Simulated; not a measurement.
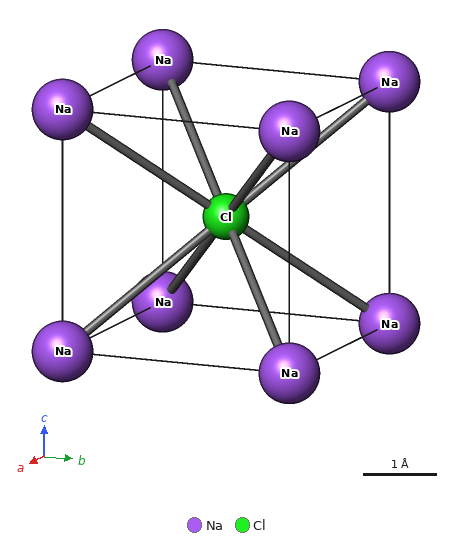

*The structure (ball-and-stick view of the cell of the calculation, seen slightly off an axis).*

Near neighbours in the crystal (not all of them lie inside the picture): Na has 8 Cl at 2.96 Å; Cl has 8 Na at 2.96 Å.

Run report: NaCl, single-point calculation

The run: single-point calculation of NaCl (Pm-3m, 2 atoms in the cell). Method and program: DFT LDA, scalar-relativistic, plane waves, PAW, no spin polarisation.

The input
```yaml
crystal:
  lattice:
    - [3.4150796854, 0.0, 0.0]
    - [0.0, 3.4150796854, 0.0]
    - [0.0, 0.0, 3.4150796854]
  atoms:
    - { symbol: Na, position: [0.0, 0.0, 0.0] }
    - { symbol: Cl, position: [0.5, 0.5, 0.5] }
basis:
  ecutwfc: 420
kpoints:
  mp_grid: { grid: [6, 6, 6] }
hamiltonian:
  xc: lda
scf:
  occupations: { method: gaussian, width: 0.05 }
output:
  forces: true
  stress: true
  eigenvalues: true
```

Machine: 1 thread of an x86-64 CPU, shared host.

Run as:
```bash
dft run input.yaml --threads 1 --pin off --max-ram 1228MiB --backend cpu --events-out ev --progress --plain --runs-dir out
```

Log
```
Engine: dft, x86_64-unknown-linux-gnu
Pseudopotentials: kind: paw
Pseudopotential: Na, paw, valence charge 9, recommended cutoff 420 eV (normal), Na.paw
Pseudopotential: Cl, paw, valence charge 7, recommended cutoff 420 eV (normal), Cl.paw
Functional definition: SPW92
  exchange = slater_x
  correlation = pw_c
Crystal: 2 atoms, lattice volume = 39.829 Å³
Basis set: ecut = 420 eV, 751 PW (Γ)
Bands: 12, of which v1, the nominal top of the filled ones, is band 8 counted from 1 (7 counted from 0)
Symmetry: 48 space group operations
Space group: Pm-3m (ITA 221), of the structure as read, at distance tolerance 3.4e-5 Å
k-points: 20 of 216
Non-local potential: Na, projectors of the file, l = 0: 3, l = 1: 2, l = 2: 1
Non-local potential: Cl, projectors of the file, l = 0: 2, l = 1: 2, l = 2: 2
PAW form: soft (Blöchl's): semilocal exchange-correlation on the pseudo side does not see the compensation charge
PAW frozen core: Na, regenerated for the run's functional, and the local potential with it (the file was generated under x = pbe(κ = 0.804, μ = 0.2195149727645171), c = pbe(β = 0.06672455060314922))
PAW frozen core: Cl, regenerated for the run's functional, and the local potential with it (the file was generated under x = pbe(κ = 0.804, μ = 0.2195149727645171), c = pbe(β = 0.06672455060314922))
PAW one-centre angular grid: Na, 110 points (default); XC on 64 Gauss nodes
PAW one-centre angular grid: Cl, 110 points (default); XC on 64 Gauss nodes
Initial density: superposition of atomic densities (neutral atoms: chi_scale 0, normalization atom), corrected by the library's trained network
Initial wavefunctions: pseudopotential atomic-orbital guess
Functional: x = slater, c = lda
SCF iter   1: F=—  HF=-2514.067074 eV  |F-HF|=—  |Δ(HF+E_count)|=         —  Δρ=7.81e-3  dr2=1.85e-2  ethr=1.77e-3  ⟨swp⟩=6.4  Hψ=1401  notcnv=0
preconditioner: auto → none  [insulator: Δε(μ)=3.736 eV  Ē_g=20.920 eV  σ=0.050 eV  W_gap=1.00  n_scr=6 (ndim 8)  ℏωp=22.0 eV  f_vac=0.004  D(μ)=0.00/eV (n_scr^D=0)  ε∞_Penn≈2.1]
SCF iter   2: F=—  HF=-2514.057267 eV  |F-HF|=—  |Δ(HF+E_count)|=   9.81e-3  Δρ=2.66e-3  dr2=1.69e-3  ethr=1.15e-4  ⟨swp⟩=2.8  Hψ=612  notcnv=0
SCF iter   3: F=—  HF=-2514.056692 eV  |F-HF|=—  |Δ(HF+E_count)|=   5.75e-4  Δρ=6.85e-4  dr2=8.66e-5  ethr=1.06e-5  ⟨swp⟩=1.9  Hψ=362  notcnv=0
SCF iter   4: F=—  HF=-2514.056666 eV  |F-HF|=—  |Δ(HF+E_count)|=   2.60e-5  Δρ=1.39e-4  dr2=1.17e-5  ethr=5.41e-7  ⟨swp⟩=2.0  Hψ=320  notcnv=0
SCF iter   5: F=—  HF=-2514.056662 eV  |F-HF|=—  |Δ(HF+E_count)|=   4.18e-6  Δρ=2.89e-5  dr2=4.31e-7  ethr=7.29e-8  ⟨swp⟩=2.1  Hψ=299  notcnv=0
SCF iter   6: F=—  HF=-2514.056662 eV  |F-HF|=—  |Δ(HF+E_count)|=   6.21e-8  Δρ=1.43e-5  dr2=1.22e-7  ethr=6.25e-10  ⟨swp⟩=5.5  Hψ=1102  notcnv=0
SCF iter   7: F=-2514.056662 eV  HF=-2514.056662 eV  |F-HF|=5.68e-9  |Δ(HF+E_count)|=   4.26e-8  Δρ=3.41e-6  dr2=7.05e-9  ethr=6.25e-10  ⟨swp⟩=4.0  Hψ=623  notcnv=0
SCF 1 converged in 7 iterations: F = -2514.056662 eV  dr2 = 7.05e-9
  greatest PAW one-centre occupation: 0.999 electrons in one spin orbital (limit 2), on the Na atom at site 0 (counted from 0), in its partial waves of l = 0
```

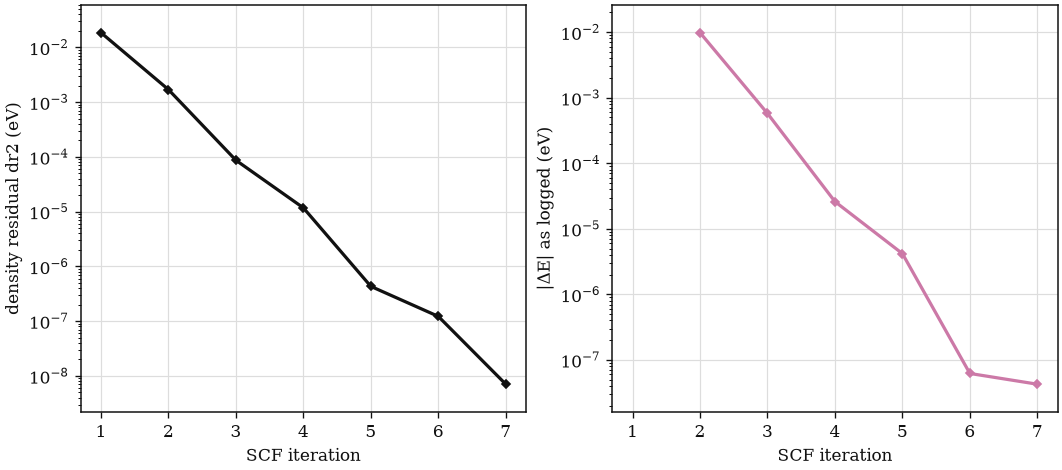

*Convergence of the self-consistent field: density residual dr2 and size of the energy change against the SCF iteration.*

The residual falls at every step.

```
SCF converged after 7 iterations
Free energy (F): -2514.056662 eV
Harris-Foulkes:  -2514.056662 eV  (|F-HF|=5.68e-9)
Internal energy: -2514.056662 eV  (E = F + TS)
E sigma→0 (E₀):  -2514.056662 eV
Fermi energy:    4.735845 eV
--- Per-component energies (eV) ---
  E_band       = -221.585722
  E_kinetic    = 282.788468
  E_local      = -1436.654015  (includes V_loc(G=0)·N_el)
  E_nonlocal   = 146.757455
  E_hartree    = 498.070080
  E_xc         = -144.777324
  E_vxc        = -172.031768  (∫ρ·V_xc dr)
  E_paw        = -869.924307  (= ΣΔE_a)
  E_vpaw       = -38.585405  (= ΣTr[D̂ρ^β])
  E_aug_tail   = 0.000068  (compensation charges beyond the density's cutoff)
  E_ewald      = -990.648468
  E_core_change = 0.331382  (= ΣΔE_core)
  E_smearing   = -0.000000  (= −TS)
  E_closure    = -0.000000  (closes the sum)
  Σ components = -2514.056662   (vs F -2514.056662, Δ=0.00e0)
--- Forces (eV/Å), atoms counted from 1 ---
  atom   1  Na    -0.00000000     0.00000000     0.00000000
  atom   2  Cl     0.00000000     0.00000000     0.00000000
  max |Σ_I F_I| component: 3.73e-30 eV/Å
--- Stress (GPa, compression-positive) ---
       -1.292530       0.000000       0.000000
        0.000000      -1.292530       0.000000
        0.000000       0.000000      -1.292530
  P = ⅓ Tr σ = -1.2925 GPa (-12.925 kbar)
--- Band table (eV; the first three rows and the last of 20) ---
  k-point 0: bands = ["-46.6765", "-19.1623", "-19.1623", "-19.1623", "-10.8094", "2.2338", "2.2338", "2.2338", "6.6622", "10.9352", "10.9352", "18.4528"]
  k-point 1: bands = ["-46.6759", "-19.1769", "-19.1610", "-19.1610", "-10.7040", "1.3034", "2.2982", "2.2982", "7.4424", "11.2509", "11.6135", "16.5833"]
  k-point 2: bands = ["-46.6747", "-19.2060", "-19.1583", "-19.1583", "-10.4786", "-0.0410", "2.4331", "2.4331", "8.7248", "12.1059", "12.1348", "15.0242"]
  k-point 19: bands = ["-46.6693", "-19.1986", "-19.1986", "-19.1986", "-9.6918", "0.6664", "0.6664", "0.6664", "9.5471", "9.5471", "9.5471", "14.7015"]
```

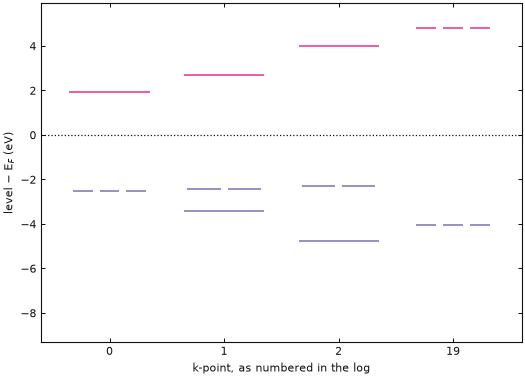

*Kohn–Sham levels near the Fermi level (dotted) at the few k-points that the log prints; levels within 0.02 eV of each other stand side by side.*

Among these points the highest filled and lowest empty levels are 4.23 eV apart; the gap on the full mesh, 3.85 eV, has an edge at a point that isn't printed.

Summary

- outcome: converged
- space group (tolerance 0.01 Å): Pm-3m (221)
- electrons treated: 16
- free energy: −2514.0567 eV
- Fermi energy: 4.736 eV
- gap on the k-point mesh: 3.85 eV
- pressure: −1.29 GPa
- largest force (length of the vector): under 0.001 eV/Å
- peak memory: 0.43 GiB

Cost: the LDA single point behind this (2 atoms in its input) took 0.44 s on one thread (processor not recorded). The program was a development build.
